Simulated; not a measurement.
# BaPbO3 (Pm-3m): following an unstable mode

Which phase does BaPbO3 (Pm-3m) fall into along its unstable mode, and how much energy does it gain?

Method: DFT PBEsol, scalar-relativistic, plane waves, PAW; PAW set soft_1.

### Step 1. The starting structure

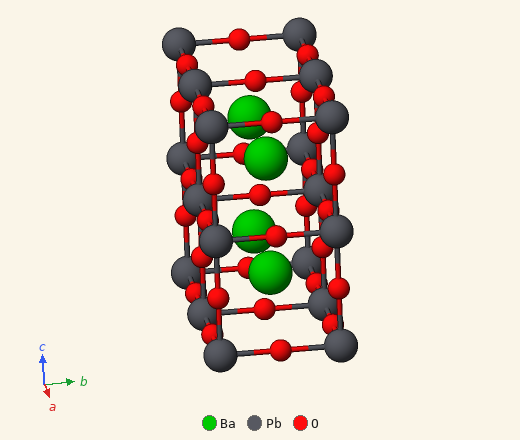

Start, viewed slightly off an axis; barium green, lead dark grey, oxygen red. 2×1×2 cells are drawn. Some periodic images of atoms are drawn too.

### Step 2. The dispersion

The cell comes from relaxations at this level that are not shown. Stability and thermal properties need the whole zone. Linear response on a 4×4×4 q mesh gives force constants as far as a supercell of that size would.

File input.yaml:

```yaml
crystal:
  lattice:
    - [4.2810684894, 0.0, 0.0]
    - [0.0, 4.2810684894, 0.0]
    - [0.0, 0.0, 4.2810684894]
  atoms:
    - { symbol: Ba, position: [0.5, 0.5, 0.5] }
    - { symbol: Pb, position: [0.0, 0.0, 0.0] }
    - { symbol: O, position: [0.0, 0.5, 0.0] }
    - { symbol: O, position: [0.0, 0.0, 0.5] }
    - { symbol: O, position: [0.5, 0.0, 0.0] }
kpoints:
  mp_grid: { grid: [8, 8, 8] }
hamiltonian:
  xc: pbesol
  pseudopotentials: { kind: paw, paw: { folder: soft_1 }, xc_functional: pbe }
scf:
  occupations: { method: methfessel_paxton, width: 0.2 }
output:
  eigenvalues: true
phonons:
  method: dfpt
  qmesh: [4, 4, 4]
  temperatures: { t_max: 1000, t_step: 50 }
  qpath:
    path:
      - [[0.0, 0.0, 0.0], [0.0, 0.5, 0.0], [0.5, 0.5, 0.0], [0.0, 0.0, 0.0], [0.5, 0.5, 0.5], [0.0, 0.5, 0.0]]
      - [[0.5, 0.5, 0.5], [0.5, 0.5, 0.0]]
    npoints: 10
```

Run with:

```
> dft run input.yaml --threads 4 --pin off --max-ram 10240MiB --backend cpu --events-out ev --progress --plain --runs-dir out
```

Numbers of over 12 decimals in the logs are rounded to 6 here.

The program printed:

```text
Engine: dft, aarch64-unknown-linux-gnu
Pseudopotentials: kind: paw
Pseudopotential: Ba, paw, valence charge 10, recommended cutoff 420 eV (normal), soft_1/Ba.paw
Pseudopotential: Pb, paw, valence charge 14, recommended cutoff 420 eV (normal), soft_1/Pb.paw
Pseudopotential: O, paw, valence charge 6, recommended cutoff 420 eV (normal), soft_1/O.paw
Functional definition: PBEsol
  exchange = pbesol_x
  correlation = pbesol_c
Crystal: 5 atoms, lattice volume = 78.461 Å³
Basis set: ecut = 420 eV, 1551 PW (Γ), exchange–correlation on 60×60×60 points (8 copies of the dense FFT grid, shifted against one another)
Bands: 26, of which v1, the nominal top of the filled ones, is band 21 counted from 1 (20 counted from 0)
Symmetry: 48 space group operations
k-points: 35 of 512
Non-local potential: Ba, projectors of the file, l = 0: 3, l = 1: 2, l = 2: 2, l = 3: 2
Non-local potential: Pb, projectors of the file, l = 0: 2, l = 1: 2, l = 2: 2, l = 3: 1
Non-local potential: O, projectors of the file, l = 0: 2, l = 1: 2, l = 2: 1
PAW form: soft (Blöchl's): semilocal exchange-correlation on the pseudo side does not see the compensation charge
PAW frozen core: Ba, regenerated for the run's functional, and the local potential with it (the file was generated under x = pbe(κ = 0.804, μ = 0.219515), c = pbe(β = 0.066725))
PAW frozen core: Pb, regenerated for the run's functional, and the local potential with it (the file was generated under x = pbe(κ = 0.804, μ = 0.219515), c = pbe(β = 0.066725))
PAW frozen core: O, regenerated for the run's functional, and the local potential with it (the file was generated under x = pbe(κ = 0.804, μ = 0.219515), c = pbe(β = 0.066725))
PAW one-centre angular grid: Ba, 194 points (default); XC on 64 Gauss nodes
PAW one-centre angular grid: Pb, 590 points (default); XC on 64 Gauss nodes
PAW one-centre angular grid: O, 110 points (default); XC on 64 Gauss nodes
Initial density: superposition of atomic densities (chi_scale 0.1, normalization cell, long waves kept (reshape's long-wave potential 0.00 eV rms))
Initial wavefunctions: pseudopotential atomic-orbital guess
Functional: x = pbesol(κ = 0.804, μ = 0.123457), c = pbesol(β = 0.046)
SCF iter   1: F=—  HF=-19304.939741 eV  |F-HF|=—  |Δ(HF+E_count)|=         —  Δρ=5.67e-2  dr2=3.60e0  ethr=3.10e-3  ⟨swp⟩=11.0  Hψ=6009  notcnv=0
preconditioner: auto → Resta (q_TF=auto, 2.458 Å⁻¹)  ε∞=4.8  [insulator: Δε(μ)=0.307 eV  Ē_g=13.648 eV  σ=0.200 eV  W_gap=0.63  n_scr=18 (ndim 8)  ℏωp=26.5 eV  f_vac=0.000  D(μ)=0.30/eV (n_scr^D=0)  ε∞_Penn≈4.8]
SCF iter   2: F=—  HF=-19304.046806 eV  |F-HF|=—  |Δ(HF+E_count)|=   8.93e-1  S|Δr|=    0.00e0  Δρ=3.21e-2  dr2=1.32e0  ethr=3.10e-3  ⟨swp⟩=3.9  Hψ=1927  notcnv=0  defer=31
SCF iter   3: F=—  HF=-19303.526638 eV  |F-HF|=—  |Δ(HF+E_count)|=   5.20e-1  S|Δr|=    0.00e0  Δρ=8.21e-3  dr2=7.98e-2  ethr=3.10e-3  ⟨swp⟩=4.2  Hψ=1737  notcnv=0  defer=31
SCF iter   4: F=—  HF=-19303.498164 eV  |F-HF|=—  |Δ(HF+E_count)|=   2.85e-2  S|Δr|=    0.00e0  Δρ=1.89e-3  dr2=2.73e-3  ethr=1.90e-4  ⟨swp⟩=3.4  Hψ=2055  notcnv=0  defer=31
SCF iter   5: F=—  HF=-19303.498124 eV  |F-HF|=—  |Δ(HF+E_count)|=   3.98e-5  S|Δr|=    0.00e0  Δρ=3.56e-4  dr2=1.19e-4  ethr=6.50e-6  ⟨swp⟩=2.6  Hψ=1578  notcnv=0  defer=31
SCF iter   6: F=—  HF=-19303.498117 eV  |F-HF|=—  |Δ(HF+E_count)|=   7.67e-6  S|Δr|=    0.00e0  Δρ=7.67e-5  dr2=3.44e-6  ethr=2.84e-7  ⟨swp⟩=2.5  Hψ=1722  notcnv=0  defer=31
SCF iter   7: F=—  HF=-19303.498119 eV  |F-HF|=—  |Δ(HF+E_count)|=   2.85e-6  S|Δr|=    0.00e0  Δρ=1.91e-5  dr2=2.85e-7  ethr=8.19e-9  ⟨swp⟩=2.1  Hψ=1515  notcnv=0  defer=31
SCF iter   8: F=—  HF=-19303.498120 eV  |F-HF|=—  |Δ(HF+E_count)|=   2.91e-7  S|Δr|=    0.00e0  Δρ=4.57e-6  dr2=1.93e-8  ethr=6.80e-10  ⟨swp⟩=2.1  Hψ=1412  notcnv=0  defer=31
SCF iter   9: F=—  HF=-19303.498120 eV  |F-HF|=—  |Δ(HF+E_count)|=   2.57e-8  S|Δr|=    0.00e0  Δρ=1.25e-6  dr2=1.34e-9  ethr=4.59e-11  ⟨swp⟩=2.6  Hψ=1764  notcnv=0  defer=31
SCF iter  10: F=—  HF=-19303.498120 eV  |F-HF|=—  |Δ(HF+E_count)|=  1.60e-10  S|Δr|=    0.00e0  Δρ=4.13e-7  dr2=8.02e-11  ethr=3.20e-12  ⟨swp⟩=2.2  Hψ=1576  notcnv=0  defer=31
SCF iter  11: F=-19303.498120 eV  HF=-19303.498120 eV  |F-HF|=3.64e-12  |Δ(HF+E_count)|=  7.28e-12  S|Δr|=    0.00e0  Δρ=7.23e-8  dr2=2.64e-12  ethr=1.00e-12  ⟨swp⟩=18.6  Hψ=7142  notcnv=0
SCF 1 converged in 11 iterations: F = -19303.498120 eV  dr2 = 2.64e-12
  greatest PAW one-centre occupation: 0.986 electrons in one spin orbital (limit 2), on the Pb atom at site 1 (counted from 0), in its partial waves of l = 2
Initial density: read from a saved state, or passed on in memory by an earlier SCF of this step, an earlier step, the calling program or the single point that the run made first
iter 1 solved again at ethr=5.90e-7 eV; its pass at ethr=3.10e-3 eV (dr2=2.48e-4 eV) is discarded
SCF iter   1: F=—  HF=-19303.498120 eV  |F-HF|=—  |Δ(HF+E_count)|=         —  Δρ=2.06e-6  dr2=1.59e-9  ethr=5.90e-7  ⟨swp⟩=3.5  Hψ=7895  notcnv=0
eigensolver tolerance schedule: the retry pair's looser diagonalisation over-reported the residual by 155844.68 of it (diagonalisation noise at an unbounded share of the residual, at the tolerance the schedule requests for it); recorded, not acted on — ethr = c·dr2/N_el stays at c = 1.0e-1
preconditioner: auto → Kerker (q_TF=auto, 2.458 Å⁻¹)  [metal: Δε(μ)=0.001 eV  Ē_g=15.630 eV  σ=0.200 eV  W_gap=0.01  n_scr=18 (ndim 8)  ℏωp=27.2 eV  f_vac=0.000  D(μ)=1.01/eV (n_scr^D=6)]
SCF iter   2: F=—  HF=-19303.498120 eV  |F-HF|=—  |Δ(HF+E_count)|=   4.65e-7  S|Δr|=    0.00e0  Δρ=1.01e-6  dr2=2.51e-10  ethr=3.79e-12  ⟨swp⟩=5.2  Hψ=2956  notcnv=0
SCF iter   3: F=—  HF=-19303.498120 eV  |F-HF|=—  |Δ(HF+E_count)|=  6.18e-11  S|Δr|=    0.00e0  Δρ=6.69e-7  dr2=1.24e-10  ethr=1.00e-12  ⟨swp⟩=1.2  Hψ=920  notcnv=0
SCF iter   4: F=—  HF=-19303.498120 eV  |F-HF|=—  |Δ(HF+E_count)|=  2.55e-11  S|Δr|=    0.00e0  Δρ=3.34e-7  dr2=4.09e-11  ethr=1.00e-12  ⟨swp⟩=1.3  Hψ=919  notcnv=0
SCF iter   5: F=—  HF=-19303.498120 eV  |F-HF|=—  |Δ(HF+E_count)|=  7.28e-12  S|Δr|=    0.00e0  Δρ=2.64e-7  dr2=2.62e-11  ethr=1.00e-12  ⟨swp⟩=1.3  Hψ=938  notcnv=0
SCF iter   6: F=—  HF=-19303.498120 eV  |F-HF|=—  |Δ(HF+E_count)|=    0.00e0  S|Δr|=    0.00e0  Δρ=1.93e-7  dr2=1.41e-11  ethr=1.00e-12  ⟨swp⟩=1.2  Hψ=932  notcnv=0
SCF iter   7: F=-19303.498120 eV  HF=-19303.498120 eV  |F-HF|=3.64e-12  |Δ(HF+E_count)|=  7.28e-12  S|Δr|=    0.00e0  Δρ=1.08e-7  dr2=4.47e-12  ethr=1.00e-12  ⟨swp⟩=5.6  Hψ=3002  notcnv=0
SCF 2 converged in 7 iterations: F = -19303.498120 eV  dr2 = 4.47e-12
phonons: the bands overlap, so this run is a metal and interpolates without the dipole-dipole term. If the crystal is really an insulator or semiconductor, its LO-TO splitting is missing
NSCF: frozen V_eff on 35 k-points
WARN: eigensolver did not converge in 5 slots of this pass, the one above among them; of largest residual over every band (k=13): 1 band(s) unlocked (lowest unlocked band 25, counted from 0; max residual 3.88e-5 eV among the unlocked bands, 3.88e-5 eV over every band); of lowest unlocked band (k=13): band 25
NSCF: frozen V_eff on 125 k-points
DFPT response loops at q = (0, 0, 0) (fractional): preconditioner auto → Kerker (q_TF=auto, 2.458 Å⁻¹) (partly filled bands, converged f_vac=0.000); β = 1.00, the filter's whole step (`scf.mixing.beta` (0.50) is not read by the response loops under this deck's `scf.mixing.preconditioner`; to damp them name `kerker` or `kerker_dos`, under which they read `scf.mixing.beta`, and type it under 1.00, their step now; both keys bind the ground state too); Broyden in place of MSR1
NSCF: frozen V_eff on 400 k-points
DFPT response loops at q = (0, 0, 0.25) (fractional): mixed as the last ones told, above
NSCF: frozen V_eff on 250 k-points
DFPT response loops at q = (0, 0, -0.5) (fractional): mixed as the last ones told, above
NSCF: frozen V_eff on 640 k-points
DFPT response loops at q = (0, 0.25, 0.25) (fractional): mixed as the last ones told, above
NSCF: frozen V_eff on 400 k-points
DFPT response loops at q = (0, 0.25, -0.5) (fractional): mixed as the last ones told, above
NSCF: frozen V_eff on 250 k-points
DFPT response loops at q = (0, -0.5, -0.5) (fractional): mixed as the last ones told, above
NSCF: frozen V_eff on 1024 k-points
DFPT response loops at q = (0.25, 0.25, 0.25) (fractional): mixed as the last ones told, above
NSCF: frozen V_eff on 640 k-points
DFPT response loops at q = (0.25, 0.25, -0.5) (fractional): mixed as the last ones told, above
NSCF: frozen V_eff on 400 k-points
DFPT response loops at q = (0.25, -0.5, -0.5) (fractional): mixed as the last ones told, above
NSCF: frozen V_eff on 250 k-points
DFPT response loops at q = (-0.5, -0.5, -0.5) (fractional): mixed as the last ones told, above
SCF converged after 11 iterations
Stability not checked: this state was not tested for a lower state beside it, because cold or Methfessel-Paxton smearing, or corrected tetrahedra, fill the levels in a way that the test cannot read (fill_not_monotonic; see scf.lower_state_search)
Free energy (F): -19303.498120 eV
Harris-Foulkes:  -19303.498120 eV  (|F-HF|=3.64e-12)
Internal energy: -19303.509129 eV  (E = F + TS)
E sigma→0 (E₀):  -19303.500872 eV
Entropy (-TS):   0.011009 eV (2.202 meV/atom)
Fermi energy:    9.133921 eV
--- Per-component energies (eV) ---
  E_band       = -15.329036
  E_kinetic    = 958.979891
  E_local      = -2322.977761  (includes V_loc(G=0)·N_el)
  E_nonlocal   = 567.517733
  E_hartree    = 888.829646
  E_xc         = -608.539443
  E_vxc        = -533.905020  (∫ρ·V_xc dr)
  E_paw        = -15836.631062  (= ΣΔE_a)
  E_vpaw       = -462.605330  (= ΣTr[D̂ρ^β])
  E_aug_tail   = 0.002234  (compensation charges beyond the density's cutoff)
  E_ewald      = -2951.009838
  E_core_change = 0.319471  (= ΣΔE_core)
  E_smearing   = 0.011009  (= −TS)
  E_closure    = -0.000000  (closes the sum)
  Σ components = -19303.498120   (vs F -19303.498120, Δ=0.00e0)
--- Band table (eV; the first three rows and the last of 35) ---
  k-point 0: bands = [... 17 lower, 8.1490, 8.1490, 8.5166, 8.5166, 8.5166, 13.8033, 13.8033, 15.5002, ... 1 higher]
  k-point 1: bands = [... 17 lower, 8.1201, 8.1201, 8.4847, 8.4847, 8.9870, 14.0241, 14.0325, 15.7890, ... 1 higher]
  k-point 2: bands = [... 17 lower, 8.0625, 8.0625, 8.4093, 8.4093, 10.3010, 14.5671, 14.6166, 16.2365, ... 1 higher]
  k-point 34: bands = [... 17 lower, 9.0650, 9.0650, 9.1350, 9.1350, 13.9133, 13.9133, 13.9133, 15.8997, ... 1 higher]
--- Phonons (Γ-DFPT): 4 representative perturbations + reference (Σ response iterations 13) ---
  ASR residual: 4.749e-5 → 0.000e0 eV/Å²; symmetrization residual: 1.159e-6 eV/Å²
  ASR residual per site (eV/Å²): 2.54e-6 4.59e-6 4.75e-5 4.75e-5 4.75e-5
  Γ frequencies (cm⁻¹): 0.00 0.00 0.00 44.03 44.03 44.03 83.25 83.25 83.25 130.93 130.93 130.93 564.33 564.33 564.33
--- Phonons (arbitrary-q DFPT): 10 irreducible q on the 4×4×4 mesh ---
  q = [0.0000, 0.0000, 0.0000] (star 1, of the zone-centre solve; hermiticity 1.32e-7, symmetrization 2.97e-12): -0.00 0.00 0.00 44.03 44.03 44.03 83.25 83.25 83.25 130.93 130.93 130.93 564.33 564.33 564.33
  q = [0.0000, 0.0000, 0.2500] (star 6, 9 solved perturbations in 1560 linear systems a pass and spin channel, the states on 200 of 512 k-point pairs; hermiticity 2.93e-7, symmetrization 7.18e-13): 40.24 40.24 59.88 59.88 78.71 102.07 102.07 110.73 125.24 130.52 130.52 222.60 568.14 568.14 578.99
  q = [0.0000, 0.0000, -0.5000] (star 3, 9 solved perturbations in 975 linear systems a pass and spin channel, the states on 125 of 512 k-point pairs; hermiticity 6.49e-8, symmetrization 6.74e-13): 52.50 52.50 72.47 72.47 99.59 120.57 120.57 131.22 131.22 135.00 161.43 282.16 572.01 572.01 591.25
  q = [0.0000, 0.2500, 0.2500] (star 12, 9 solved perturbations in 2460 linear systems a pass and spin channel, the states on 320 of 512 k-point pairs; hermiticity 2.97e-7, symmetrization 2.16e-14): -80.03 35.87 51.64 76.11 77.70 97.10 116.52 124.20 132.11 162.94 168.76 264.70 501.38 572.09 626.66
  q = [0.0000, 0.2500, -0.5000] (star 12, 15 solved perturbations on 200 of 512 k-point pairs; hermiticity 1.87e-7, symmetrization 1.44e-14): -108.48 51.83 57.89 64.51 87.47 111.47 131.45 135.44 146.01 174.53 196.12 285.98 468.09 575.98 635.81
  q = [0.0000, -0.5000, -0.5000] (star 3, 9 solved perturbations in 975 linear systems a pass and spin channel, the states on 125 of 512 k-point pairs; hermiticity 1.32e-7, symmetrization 1.99e-13): -150.23 27.50 27.50 60.67 97.27 136.14 136.14 142.10 142.10 208.80 208.80 292.64 310.37 579.82 642.33
  q = [0.2500, 0.2500, 0.2500] (star 8, 4 solved perturbations in 1376 linear systems a pass and spin channel, the states on 512 of 512 k-point pairs; hermiticity 1.77e-7, symmetrization 3.12e-13): -99.26 -62.26 -62.26 56.66 56.66 73.53 141.93 148.70 148.70 195.12 195.12 270.90 503.83 503.83 646.44
  q = [0.2500, 0.2500, -0.5000] (star 12, 9 solved perturbations in 2460 linear systems a pass and spin channel, the states on 320 of 512 k-point pairs; hermiticity 1.64e-7, symmetrization 1.65e-13): -125.05 -93.47 -68.70 61.26 63.54 66.84 147.61 149.67 183.02 206.11 215.13 274.94 451.50 506.94 652.68
  q = [0.2500, -0.5000, -0.5000] (star 6, 9 solved perturbations in 1560 linear systems a pass and spin channel, the states on 200 of 512 k-point pairs; hermiticity 1.06e-7, symmetrization 1.21e-13): -157.67 -113.92 -113.92 63.82 63.82 65.67 150.33 184.53 184.53 226.15 226.15 268.53 316.05 493.26 656.44
  q = [-0.5000, -0.5000, -0.5000] (star 1, 4 solved perturbations in 350 linear systems a pass and spin channel, the states on 125 of 512 k-point pairs; hermiticity 5.43e-8, symmetrization 1.53e-13): -163.44 -163.44 -163.44 65.58 65.58 65.58 189.91 189.91 189.91 240.92 240.92 240.92 319.76 319.76 658.28
  sum rule: each row above includes the acoustic sum rule's correction from the zone centre's row sums; it moved no ω² by more than (0.90 cm⁻¹)²
  mesh force constants: q→R imaginary residual 1.21e-18; ASR residual 4.749e-5 → 0.000e0 eV/Å²; symmetrization residual 1.421e-14 eV/Å²
  interpolated dispersion: 62 rows × 15 modes
  density of states and harmonic sums: on the 16×16×16 q-mesh, interpolated from the force constants of a 4×4×4 supercell (no non-analytic term)
  largest difference from the sums on the solved wave vectors: F 7.52e-2 eV, S 9.08e-5 and C_V 2.16e-5 eV/K
  zero-point energy: 0.185078 eV/cell   skipped modes (ω ≤ 0): 251, of them read as no rigid motion or as one in doubt: 248 (1.552e0 modes/cell left out, lowest -163.44 cm⁻¹)   left out of the sums: 1.03e-1 of the cell's modes: C_V's classical limit lies that fraction below 3 k_B per atom; for a crystal, a wire or a layer, F and S can be off by more, and a phonons.interpolated_qmesh denser along its periods is the remedy for the sampling
```

Wall time 11 min (4 threads of Arm Neoverse V2, shared host); peak memory 2.6 GiB; 44 min of CPU time.

Numbers from this step:

```yaml
volume_per_atom: 15.69 Å³
gap_on_the_k_mesh: 0 eV
sum_rule_residual_before_enforcement: 4.75e-5 eV/Å²
lowest_frequency_on_the_path: -163.4 cm⁻¹
point_group: m-3m
highest_frequency_on_the_path_or_at_a_solved_wavevector: 659.7 cm⁻¹
highest_optical_mode_at_the_zone_centre_no_lo_to_term: 564.3 cm⁻¹
lowest_optical_zone_centre_mode: 44.03 cm⁻¹
lowest_mode_on_the_q_mesh_acoustic_modes_at_gamma_apart: -163.4 cm⁻¹
```

Frequencies (cm⁻¹) solved at each irreducible wavevector; negative means imaginary. Frequencies by wavevector, by row:

```csv
q in reciprocal lattice units,star,mode 1,mode 2,mode 3,mode 4,mode 13,mode 14,mode 15
0 0 0,1,0,0,0,44,564.3,564.3,564.3
0 0 0.25,6,40.2,40.2,59.9,59.9,568.1,568.1,579
0 0 -0.5,3,52.5,52.5,72.5,72.5,572,572,591.2
0 0.25 0.25,12,-80,35.9,51.6,76.1,501.4,572.1,626.7
0 0.25 -0.5,12,-108.5,51.8,57.9,64.5,468.1,576,635.8
0 -0.5 -0.5,3,-150.2,27.5,27.5,60.7,310.4,579.8,642.3
0.25 0.25 0.25,8,-99.3,-62.3,-62.3,56.7,503.8,503.8,646.4
0.25 0.25 -0.5,12,-125,-93.5,-68.7,61.3,451.5,506.9,652.7
0.25 -0.5 -0.5,6,-157.7,-113.9,-113.9,63.8,316.1,493.3,656.4
-0.5 -0.5 -0.5,1,-163.4,-163.4,-163.4,65.6,319.8,319.8,658.3
```

Interpolated from a 4×4×4 q mesh. The phonon branches at the labelled points (cm⁻¹):

```csv
point,branch 1,branch 2,branch 3,branch 4,branch 12,branch 13,branch 14,branch 15
Γ,0,0,0,44,131,564,564,564
X,52,52,72,72,282,572,572,591
M,-150,28,28,61,293,310,580,642
Γ,0,0,0,44,131,564,564,564
R,-163,-163,-163,66,241,320,320,658
X,52,52,72,72,282,572,572,591
jump to R,-163,-163,-163,66,241,320,320,658
M,-150,28,28,61,293,310,580,642
```

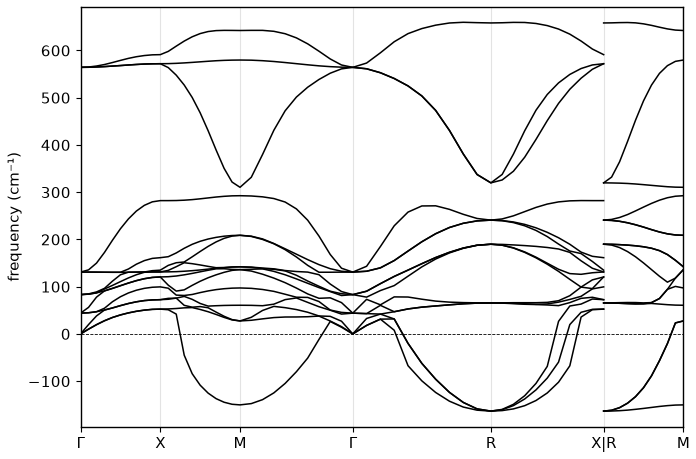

Phonon branches along the path.

Symmetry leaves 10 wavevectors to solve. The lowest mode among them, the acoustic zeros apart, lies at q = (-0.5, -0.5, -0.5) and is imaginary, 163.4i cm⁻¹, so the energy falls along it.

### Step 3. The mode frozen in, largest atomic shift 0 Å

The mode followed lies at q = (0, -0.5, -0.5) with frequency 150.2i cm⁻¹, one of the unstable modes though not the softest. At small amplitude the distorted cell has space group no. 127 by a symmetry search on the positions. The undistorted cell that holds it gives the zero of energy on the same k mesh.

System of this step: BaPbO3. It takes space group Pm-3m (No. 221, cubic). The conventional cell has a = 4.281 Å, b = 4.281 Å, c = 4.281 Å, α = 90.00°, β = 90.00°, γ = 90.00°. Nearest to Ba lie 12 O at 3.03 Å. Nearest to Pb lie 6 O at 2.14 Å. Nearest to O lie 2 Pb at 2.14 Å and 4 Ba at 3.03 Å. Nearest to O lie 2 Pb at 2.14 Å and 4 Ba at 3.03 Å. Farther neighbours and most contacts between anions are not listed.

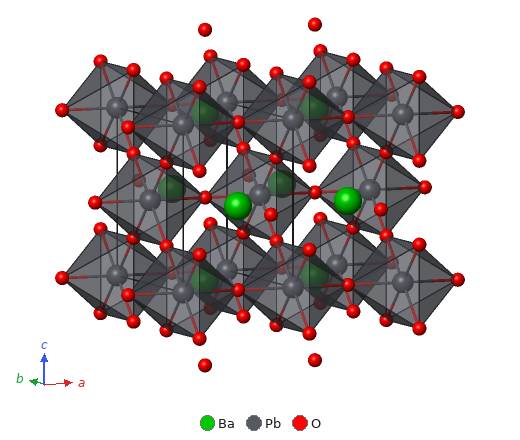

The cell of this step (barium green, lead dark grey, oxygen red). 2×1×1 cells are drawn. Some periodic images of atoms are drawn too.

File input.yaml:

```yaml
crystal:
  lattice:
    - [-4.2810684894, 0.0, 0.0]
    - [0.0, -4.2810684894, -4.2810684894]
    - [0.0, -4.2810684894, 4.2810684894]
  atoms:
    - { symbol: Ba, position: [0.5, 0.0, 0.5] }
    - { symbol: Ba, position: [0.5, 0.5, 0.0] }
    - { symbol: Pb, position: [1.0, 1.0, 0.0] }
    - { symbol: Pb, position: [1.0, 0.5, 0.5] }
    - { symbol: O, position: [1.0, 0.25, 0.25] }
    - { symbol: O, position: [1.0, 0.75, 0.75] }
    - { symbol: O, position: [1.0, 0.75, 0.25] }
    - { symbol: O, position: [1.0, 0.25, 0.75] }
    - { symbol: O, position: [0.5, 1.0, 0.0] }
    - { symbol: O, position: [0.5, 0.5, 0.5] }
kpoints:
  mp_grid: { grid: [8, 6, 6] }
hamiltonian:
  xc: pbesol
  pseudopotentials: { kind: paw, paw: { folder: soft_1 }, xc_functional: pbe }
scf:
  occupations: { method: methfessel_paxton, width: 0.2 }
output:
  forces: true
  stress: true
  eigenvalues: true
```

The program printed:

```text
[...]
Crystal: 10 atoms, lattice volume = 156.923 Å³
Basis set: ecut = 420 eV, 3067 PW (Γ), exchange–correlation on 60×90×90 points (8 copies of the dense FFT grid, shifted against one another)
Bands: 52, of which v1, the nominal top of the filled ones, is band 42 counted from 1 (41 counted from 0)
Symmetry: 32 space group operations
[...]
k-points: 50 of 288
[...]
k-point 0: bands = [... 38 lower, 8.5163, 8.5169, 8.5169, 9.0193, 9.1220, 13.8025, 13.8038, 14.2777, ... 6 higher]
  k-point 1: bands = [... 38 lower, 8.4854, 8.5438, 8.8447, 8.8787, 9.0150, 13.7418, 13.9956, 14.0109, ... 6 higher]
  k-point 2: bands = [... 38 lower, 8.3910, 8.4462, 8.6272, 8.8987, 9.9244, 12.5737, 14.4536, 14.5958, ... 6 higher]
  k-point 49: bands = [... 38 lower, 9.0244, 9.0244, 9.1260, 9.1260, 14.2801, 14.2801, 16.0753, 16.0753, ... 6 higher]
[key lines of the parts left out:]
SCF converged after 8 iterations
Free energy (F): -38606.997593 eV
Fermi energy:    9.141154 eV
P = ⅓ Tr σ = 0.0170 GPa (0.170 kbar)
```

Elapsed: 7.9 s, on 4 threads; peak memory 0.66 GiB; 31 s of CPU time.

This step gave:

- pressure: 0.01698 GPa
- energy from the undistorted cell: 0 meV/atom

The run ends at a pressure of 0.02 GPa.

[end of part 1 of 3]

[Logs are printed without paths, hosts, clocks, repeated set-up lines and the standing remarks that a program may print on its own settings, such as how far it seeks lower states.]

[Hosts, paths, dates, database ids (printed as entryN), source tags and the programs' standing remarks are cut or masked in the printed files.]
